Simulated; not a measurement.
# HfS2/HfS2/HfS2 (1T multilayer): band gap by G0W0 on PBE, part 2 of 2

Aim: the quasiparticle gap of HfS2/HfS2/HfS2 (1T multilayer), starting from PBE.

PBE, then G0W0 on it, plane waves, PAW. Known limits of the many-body steps: not at the basis limit; coarse mesh for a sheet; no spin-orbit coupling.

So far. Step 3 (The PBE band structure): The gap is indirect, with the least direct gap 0.81 eV higher.

**4. The quasiparticle correction**

G0W0 replaces the xc potential by the self-energy, built once from these orbitals. Only a window of levels is corrected, while the sums run over the empty bands that the input names. This step takes PAW set soft_1 files.

This step: G0W0 on PBE, plane waves, PAW; PAW set soft_1.

input.yaml

```yaml
crystal:
  lattice:
    - [3.6143115939, 0.0, 0.0]
    - [-1.8071557969, 3.1300856575, 0.0]
    - [0.0, 0.0, 52.1]
  atoms:
    - { symbol: Hf, position: [0.0, 0.0, 0.3890936916] }
    - { symbol: S, position: [0.3333333333, 0.6666666667, 0.4169792864] }
    - { symbol: S, position: [0.6666666667, 0.3333333333, 0.3611506974] }
    - { symbol: Hf, position: [0.0, 0.0, 0.5] }
    - { symbol: S, position: [0.3333333333, 0.6666666667, 0.5278709897] }
    - { symbol: S, position: [0.6666666667, 0.3333333333, 0.4721290103] }
    - { symbol: Hf, position: [0.0, 0.0, 0.6109063084] }
    - { symbol: S, position: [0.3333333333, 0.6666666667, 0.6388493026] }
    - { symbol: S, position: [0.6666666667, 0.3333333333, 0.5830207136] }
  periodic: [true, true, false]
kpoints:
  mp_grid: { grid: [6, 6, 1] }
hamiltonian:
  xc: pbe
  pseudopotentials: { kind: paw, paw: { folder: soft_1 } }
scf:
  occupations: { method: fixed }
  convergence: { dr2_threshold: 1.0e-10 }
gw:
  n_empty_bands: 783
  ecut_chi: 70.0
  qp_bands: [v3, c3]
  qp_kpoints: band_edges
  screening: { model: contour_deformation }
```

Launch:

```
dft run input.yaml --threads 3 --pin off --max-ram 92160MiB --backend cuda --events-out ev --progress --plain --runs-dir out --devices 1 --max-vram 13GiB
```

Numbers of over 12 decimals in the logs are rounded to 6 here.

Output:

```text
GPUs: using 1 of 1 available (devices: 1).
[...]
GPU FFT provider: cuFFT
GPU libraries: cuBLAS 13.8.2, cuFFT 12.4.0, cuSOLVER 12.3.4
Crystal: 9 atoms, lattice volume = 589.413 Å³
Basis set: ecut = 420 eV, 11395 PW (Γ)
Bands: 69, of which v1, the nominal top of the filled ones, is band 57 counted from 1 (56 counted from 0)
Symmetry: 12 space group operations
[...]
k-points: 7 of 36
[...]
GPU buffer pool allocated for 225000 grid points (all kernels)
[...]
SCF iter   1: F=—  HF=-52595.586385 eV  |F-HF|=—  |Δ(HF+E_count)|=         —  Δρ=3.07e-2  dr2=8.85e0  ethr=3.10e-3  ⟨swp⟩=7.0  Hψ=2337  notcnv=0  defer=59
[...]
SCF iter  15: F=-52592.989100 eV  HF=-52592.989100 eV  |F-HF|=3.93e-10  |Δ(HF+E_count)|=  4.37e-10  Δρ=4.25e-8  dr2=1.09e-11  ethr=1.00e-12  ⟨swp⟩=4.0  Hψ=1408  notcnv=0
SCF 1 converged in 15 iterations: F = -52592.989100 eV  dr2 = 1.09e-11
[...]
the band table was solved once the SCF had ended and its energy, with any forces and stress, was formed, with the checks that follow a solve (2605 applications of the Hamiltonian). They found nothing against the state; the energy, forces and stress were not computed again (output.eigenvalues in the input reference)
[...]
WARN: eigensolver did not converge (k=3): 2 band(s) unlocked after 6 eigensolves, warm-restarted (20 sweeps on the last) at ethr=1.36e-11 eV (storage-precision floor; scheduled 1.00e-12 eV) (lowest unlocked band 843, counted from 0; max residual 2.19e-4 eV among the unlocked bands, 2.19e-4 eV over every band; other slots of this pass that fall short are told together in one closing line; warning suppressed until the next SCF loop or pass starts)
G₀W₀ screening: q 1/7
[... further progress lines ...]
SCF converged after 15 iterations
Free energy (F): -52592.989100 eV
[...]
Internal energy: -52592.989100 eV  (E = F + TS)
E sigma→0 (E₀):  -52592.989100 eV
Fermi energy:    -6.312496 eV
[...]
--- Band table (eV; the first three rows and the last of 7) ---
  k-point 0: bands = [... 53 lower, -6.3593, -6.3593, -6.3125, -6.3125, -4.3222, -4.3222, -4.2937, -4.2937, ... 8 higher]
  k-point 1: bands = [... 53 lower, -6.9476, -6.8794, -6.8014, -6.4318, -4.4606, -4.4343, -4.4247, -3.5342, ... 8 higher]
  k-point 2: bands = [... 53 lower, -7.4008, -7.3186, -7.2808, -6.9537, -5.0072, -4.9529, -4.9109, -2.6377, ... 8 higher]
  k-point 6: bands = [... 53 lower, -8.1802, -8.1195, -8.1195, -7.9678, -3.6185, -3.5284, -3.4629, -2.8990, ... 8 higher]
--- G₀W₀: contour deformation, 7 samples at zero and on the imaginary axis and 1 off it, 36 q-points, 783 empty bands' worth ---
  eigenvalues of the whole cell's RPA ε∞ on this k-mesh (on a slab, of 1 + 4πα/V) = 1.2672, 4.6436, 4.6436; static W/v taken at q = 0 is 0.349654
  band pass: the eigensolver left bands unlocked in 1 slot; of largest residual, k=3: 1 band unlocked, the lowest band 844 (counted from 1), max residual 8.17e-5 eV over all its bands; `*` marks the rows of those k-points, and any row can be off: every row's sums read bands of every k-point
  gw.qp_kpoints: band_edges: 4 of 7 stored k-points solved, in 1 pass; an edge of the gap read off the rows below is read off those points alone
    valence top: of the k-points left out ik 4 came nearest to being solved in a further pass, in band 57 (counted from 1, as in the quasiparticle table): it holds the edge there only if its correction is more favourable than any solved in that band by at least 0.566 eV; those differ by 0.068 eV
    conduction bottom: of the k-points left out ik 5 came nearest to being solved in a further pass, in band 58 (counted from 1, as in the quasiparticle table): it holds the edge there only if its correction is more favourable than any solved in that band by at least 0.875 eV; those differ by 0.131 eV
    ik  band        ε_KS         Σx   Σc(E_QP)       V_xc       Z   E_QP_lin       E_QP  E_QP is
     0    55     -6.3593   -18.6298     1.9049   -16.3398  0.7372    -6.7481    -6.7444  root
     0    56     -6.3125   -18.6690     1.8937   -16.4075  0.7399    -6.6835    -6.6803  root
     0    57     -6.3125   -18.6690     1.8937   -16.4075  0.7399    -6.6835    -6.6803  root
     0    58     -4.3222   -10.7344    -4.4918   -15.8553  0.7454    -3.6811    -3.6932  root
     0    59     -4.3222   -10.7344    -4.4918   -15.8553  0.7454    -3.6811    -3.6932  root
     0    60     -4.2937   -10.7716    -4.4847   -15.9098  0.7417    -3.6265    -3.6403  root
     1    55     -6.8794   -18.1890     1.8469   -15.9597  0.7362    -7.2657    -7.2619  root
     1    56     -6.8014   -17.9999     2.1466   -15.4194  0.7268    -7.2409    -7.2353  root
     1    57     -6.4318   -18.2415     2.0124   -15.8647  0.7334    -6.7996    -6.7962  root
     1    58     -4.4606   -10.4728    -4.2434   -15.2940  0.7472    -3.8732    -3.8829  root
     1    59     -4.4343   -10.4788    -4.2580   -15.3372  0.7434    -3.8229    -3.8340  root
     1    60     -4.4247   -10.4768    -4.2710   -15.3404  0.7441    -3.8214    -3.8322  root
     2    55     -7.3186   -18.4254     2.2004   -15.7786  0.7311    -7.7711    -7.7651  root
     2    56     -7.2808   -17.9972     2.3367   -15.2036  0.7181    -7.7451    -7.7376  root
     2    57     -6.9537   -18.2442     2.2019   -15.6405  0.7274    -7.3602    -7.3555  root
     2    58     -5.0072   -10.0780    -3.9648   -14.5612  0.7511    -4.4819    -4.4887  root
     2    59     -4.9529   -10.1660    -3.9143   -14.6249  0.7475    -4.4004    -4.4083  root
     2    60     -4.9109   -10.3091    -3.8999   -14.7436  0.7487    -4.3689    -4.3764  root
     3    55     -7.4093   -18.6136     2.3896   -15.7326  0.7263    -7.9082    -7.9007  root *
     3    56     -7.3136   -18.6910     2.3608   -15.8617  0.7310    -7.7886    -7.7820  root *
     3    57     -7.2504   -18.2273     2.3192   -15.4758  0.7245    -7.6887    -7.6827  root *
     3    58     -5.2097   -10.2123    -3.7789   -14.4893  0.7512    -4.7057    -4.7117  root *
     3    59     -5.1391   -10.3423    -3.7305   -14.6018  0.7472    -4.6028    -4.6100  root *
     3    60     -5.1064   -10.3972    -3.7355   -14.6491  0.7490    -4.5834    -4.5900  root *
```

Wall time 42 s (1 × NVIDIA H100 80GB HBM3 (shared by 6 runs) with 3 threads of AMD EPYC 7R13 (Zen 3), shared host); peak memory 3.1 GiB; 67 s of CPU time.

This step gave:

```yaml
bands_summed: 840
plane_waves_in_the_screening_matrix: 845
q_points_in_the_mesh: 36
g0w0_gap_on_the_mesh: 1.969 eV
k_of_the_valence_top: 0, 0, 0
k_of_the_conduction_bottom: 0, -0.5, 0
starting_gap_on_the_mesh: 1.103 eV
z_at_the_valence_top: 0.7399
z_at_the_conduction_bottom: 0.7512
least_direct_g0w0_gap_on_the_computed_points: 2.867 eV
```

The gap on the mesh goes from 1.10 eV to 1.97 eV, a correction of +0.87 eV. Between the two edge states, bare exchange in place of the xc potential would open the gap by 6.54 eV, and correlation takes back 5.67 eV.

Limits: finite bands, cutoff and mesh; coarse mesh for a sheet; no spin-orbit coupling. v1 is the top filled band, c1 the lowest empty one. The levels before and after the correction (eV, zero at the valence-band top of each column):

|  | conduction bottom | valence top |
| --- | --- | --- |
| Kohn-Sham | 1.10 | 0.00 |
| G0W0 | 1.97 | 0.00 |

|  | level | occupation | energy (eV) |
| --- | --- | --- | --- |
| Kohn-Sham | Γ v3 | 2 | -0.047 |
| Kohn-Sham | Γ v2-v1 | 2 | 0.000 |
| Kohn-Sham | Γ c1-c2 | 0 | 1.990 |
| Kohn-Sham | Γ c3 | 0 | 2.019 |
| Kohn-Sham | (0 -0.5 0) v3 | 2 | -1.097 |
| Kohn-Sham | (0 -0.5 0) v2 | 2 | -1.001 |
| Kohn-Sham | (0 -0.5 0) v1 | 2 | -0.938 |
| Kohn-Sham | (0 -0.5 0) c1 | 0 | 1.103 |
| Kohn-Sham | (0 -0.5 0) c2 | 0 | 1.173 |
| Kohn-Sham | (0 -0.5 0) c3 | 0 | 1.206 |
| G0W0 | Γ v3 | 2 | -0.064 |
| G0W0 | Γ v2-v1 | 2 | 0.000 |
| G0W0 | Γ c1-c2 | 0 | 2.987 |
| G0W0 | Γ c3 | 0 | 3.040 |
| G0W0 | (0 -0.5 0) v3 | 2 | -1.220 |
| G0W0 | (0 -0.5 0) v2 | 2 | -1.102 |
| G0W0 | (0 -0.5 0) v1 | 2 | -1.002 |
| G0W0 | (0 -0.5 0) c1 | 0 | 1.969 |
| G0W0 | (0 -0.5 0) c2 | 0 | 2.070 |
| G0W0 | (0 -0.5 0) c3 | 0 | 2.090 |

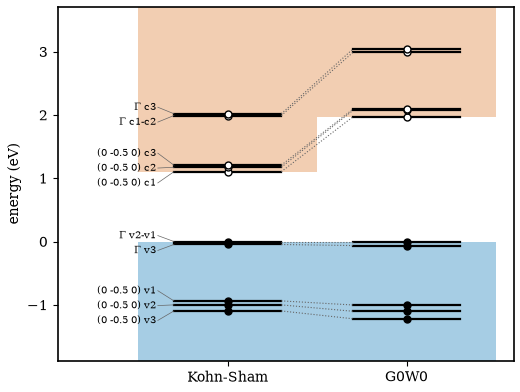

Levels before and after the correction. Shaded: valence and conduction bands. Filled marks are occupied levels, open marks empty ones.

The parts of the quasiparticle energy at the two band edges (eV; QP = start + Σx + Σc − Vxc):

| run | edge | start | Σx | Σc | Vxc | Z | QP |
| --- | --- | --- | --- | --- | --- | --- | --- |
| G0W0 | valence top | -6.31 | -18.67 | 1.89 | -16.41 | 0.74 | -6.68 |
| G0W0 | conduction bottom | -5.21 | -10.21 | -3.78 | -14.49 | 0.75 | -4.71 |

**5. What spin-orbit coupling does to the gap**

Spin-orbit coupling can split or shift the edges; a non-collinear run measures by how much.

This step: DFT, PBE with spin-orbit coupling, plane waves, PAW; PAW set soft_1.

Changes to input.yaml since step 4:

```diff
@@ -18,13 +18,21 @@
   mp_grid: { grid: [6, 6, 1] }
+  band_path:
+    path:
+      - [0.0, 0.0, 0.0]
+      - [0.5, 0.0, 0.0]
+      - [0.3333333333, 0.3333333333, 0.0]
+      - [0.25, 0.0, 0.0]
+    npoints: 1
 hamiltonian:
   xc: pbe
-  pseudopotentials: { kind: paw, paw: { folder: soft_1 } }
+  pseudopotentials: { kind: paw_fr, paw: { folder: soft_1 } }
 scf:
-  occupations: { method: fixed }
-  convergence: { dr2_threshold: 1.0e-10 }
-gw:
-  n_empty_bands: 783
-  ecut_chi: 70.0
-  qp_bands: [v3, c3]
-  qp_kpoints: band_edges
-  screening: { model: contour_deformation }
+  occupations: { method: fermi_dirac, width: 0.02 }
+  n_extra_bands: 14
+magnetization:
+  noncollinear: true
+  spin_orbit: true
+output:
+  eigenvalues: true
+  forces: true
+  stress: true
```

Output:

```text
[...]
GPUs: using 1 of 1 available (devices: 1).
[...]
non-collinear run that drives no moment, with spin-orbit: no starting moment large enough to seed its density (crystal.atoms[].spin), no starting occupations that ask for one, no magnetisation constraint and no magnetic field, so the semilocal B_xc is pinned to zero
[...]
GPU FFT provider: cuFFT
GPU libraries: cuBLAS 13.8.2, cuFFT 12.4.0, cuSOLVER 12.3.4
Crystal: 9 atoms, lattice volume = 589.413 Å³
Basis set: ecut = 420 eV, 11395 PW (Γ), exchange–correlation on 50×50×720 points (8 copies of the dense FFT grid, shifted against one another)
Bands: 128, of which v1, the nominal top of the filled ones, is band 114 counted from 1 (113 counted from 0)
Symmetry: 12 space group operations + 12 with time reversal
[...]
k-points: 7 of 36
Projection manifold: j_resolved (fully-relativistic pseudo-atomic orbitals)
[...]
GPU buffer pool allocated for 225000 grid points (all kernels)
[...]
SCF iter   1: F=—  HF=-52651.510795 eV  |F-HF|=—  |Δ(HF+E_count)|=         —  Δρ=3.07e-2  dr2=8.79e0  dr2_m=0.00e0 (ungated)  ethr=3.10e-3  |M|=0.00e0 ∫|m|=0.00e0 μB  |m|>n=0.0e0 m-floor=0.0e0 τ_xc=0.0e0  β_m=0.30  ⟨swp⟩=10.6  Hψ=3023  notcnv=0
[...]
spin=Noncollinear: Resta preconditioning applied to the charge; magnetization (m_x, m_y, m_z) channels mix plain (no charge-response kernel on spin).
[...]
site 5: m = (+0.0000, +0.0000, +0.0000) μB, |m| = 0.0000 μB  (R = 1.05 Å)
  site 6: m = (+0.0000, +0.0000, +0.0000) μB, |m| = 0.0000 μB  (R = 1.05 Å)
  site 7: m = (+0.0000, +0.0000, +0.0000) μB, |m| = 0.0000 μB  (R = 1.05 Å)
  site 8: m = (+0.0000, +0.0000, +0.0000) μB, |m| = 0.0000 μB  (R = 1.05 Å)
Free energy (F): -52648.953912 eV
[...]
Internal energy: -52648.953912 eV  (E = F + TS)
E sigma→0 (E₀):  -52648.953912 eV
Fermi energy:    -5.734191 eV
[...]
--- Forces (eV/Å), atoms counted from 1 ---
  atom   1  Hf     0.00000000    -0.00000000    -0.07721188
  atom   2  S      0.00000000    -0.00000000    -0.03984711
  atom   3  S      0.00000000     0.00000000    -0.07663730
  atom   4  Hf     0.00000000     0.00000000     0.00000000
  atom   5  S      0.00000000    -0.00000000    -0.02377631
  atom   6  S     -0.00000000     0.00000000     0.02377631
  atom   7  Hf    -0.00000000     0.00000000     0.07721188
  atom   8  S      0.00000000    -0.00000000     0.07663730
  atom   9  S     -0.00000000     0.00000000     0.03984711
  max |Σ_I F_I| component: 1.39e-17 eV/Å
--- 2D stress c σ (N/m, compression-positive) ---
        3.835830       0.000000       0.000000
        0.000000       3.835830       0.000000
        0.000000       0.000000       0.000000
  P = ½ c Tr σ = 3.8358 N/m
--- Band table (eV; the first three rows and the last of 7) ---
  k-point 0: bands = [... 110 lower, -6.2921, -6.2921, -6.2437, -6.2437, -4.3341, -4.3341, -4.3128, -4.3128, ... 10 higher]
  k-point 1: bands = [... 110 lower, -6.7737, -6.7737, -6.4247, -6.4247, -4.4574, -4.4574, -4.4324, -4.4324, ... 10 higher]
  k-point 2: bands = [... 110 lower, -7.2378, -7.2378, -6.9348, -6.9348, -5.0008, -5.0008, -4.9467, -4.9467, ... 10 higher]
  k-point 6: bands = [... 110 lower, -8.1110, -8.1110, -7.9489, -7.9489, -3.6206, -3.6206, -3.5337, -3.5337, ... 10 higher]
[key lines of the parts left out:]
SCF converged after 11 iterations
Magnetization: |M| = 0.0000 μB,  M = (+0.0000, +0.0000, +0.0000) μB
```

The job ended after 9.5 s (1 × NVIDIA H100 80GB HBM3 (shared by 6 runs) with 3 threads; peak memory 1.3 GiB).

This step gave:

```yaml
gap: 1.040 eV
valence_top_at: Γ
conduction_bottom_at: M
least_direct_gap: 1.910 eV
cell_height: 52.10 Å
thickness_between_outer_atoms: 14.47 Å
ionisation_potential_top_face: 6.244 eV
electron_affinity_top_face: 5.204 eV
```

The gap stands −0.06 eV against PBE.

With spin-orbit coupling the PBE gap goes from 1.103 eV to 1.040 eV, a change of −0.063 eV, read at the same corners and edge points and on the mesh. Added to the G0W0 gap, 1.969 eV, it gives 1.906 eV.

**6. Results**

```json
{
  "PBE gap": "1.10 eV, indirect",
  "G0W0 gap on the mesh": "1.97 eV, from k = Γ to k = (0.000, -0.500, 0.000)",
  "with the spin-orbit change": "1.91 eV",
  "GW settings": "6×6×1 mesh, 783 empty bands, screening to 70 eV, PAW set soft_1 files",
  "known limits": "not at the basis limit; coarse mesh for a sheet"
}
```

What this shows: The correction moves the gap on the mesh from 1.10 eV to 1.97 eV (+0.87 eV): the valence edge shifts by −0.37 eV and the conduction edge by +0.50 eV on the run's own scale; in a sheet such absolute shifts are far from their band limit. Z is 0.74 and 0.75 at the edges, as usual for well-defined quasiparticles. The GW step took 42 s, about 5.5 times the 7.7 s of the PBE step. The run is at finite bands, cutoff and mesh; with a second rung (370 bands and 38 eV gave 1.90 eV, 840 bands and 70 eV 1.97 eV), a line in one over the bands estimates the limit at 2.02 eV on this mesh. The mesh in the plane is coarse for a sheet; gap and any exciton binding can still move on denser ones.

[Paths, hosts, dates, memory and timing lines, banners, echoed tables and standing remarks are left out of the program output.]

[Logs are printed without paths, hosts, clocks, repeated set-up lines and the standing remarks that a program may print on its own settings, such as how far it seeks lower states.]

[Runs of the session that timed out or met a known fault of the program may be left out.]

[Cells called generated may have been cut or substituted from an entry of the Crystallography Open Database or the Materials Project.]

[Hosts, paths, dates, database ids (printed as entryN), source tags and the programs' standing remarks are cut or masked in the printed files.]
